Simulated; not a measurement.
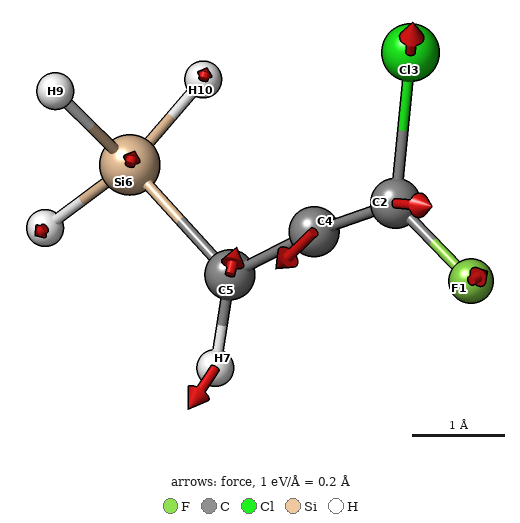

Starting geometry of C$_{3}$H$_{4}$ClFSi (coarse preliminary run) with the computed forces as red arrows. Style: ball-and-stick. Shown from a free direction.

The start comes from a force field.

These are results of RKS PBE-D4/def2-SVP, not measurements. Settings: force threshold 0.03 eV/Å; at most 200 steps.

What follows when this structure is relaxed?

Answer. It isn't relaxed: the largest force vector, on a C atom, is 3.73 eV/Å. The final displacements have little in common with the starting forces (cosine between the two patterns 0.21). The largest move after the best rigid fit is that of the F atom, 1.45 Å. Largest moves by element: F 1.45 Å, H 1.30 Å, Cl 1.04 Å, C 0.57 Å, Si 0.14 Å. Among the contacts that change: C–H 1.052 → 1.111 Å, C–Cl 1.678 → 1.735 Å, C–Si 1.839 → 1.893 Å, H–Si 1.461 → 1.506 Å. Bond angles that change, for instance: Cl–C–C 114.5° → 123.1°, C–C–H 125.0° → 119.1°, F–C–Cl 118.6° → 113.0°. Among other motions, groups turn about C–Si by about 60°. After 20 geometry steps the energy has fallen by 2.961 eV. Largest force component: 3.3 eV/Å at the start, 0.023 eV/Å at the end. Cost: 11 s on 4 threads of AMD EPYC 9R45 96-Core, on a shared host.
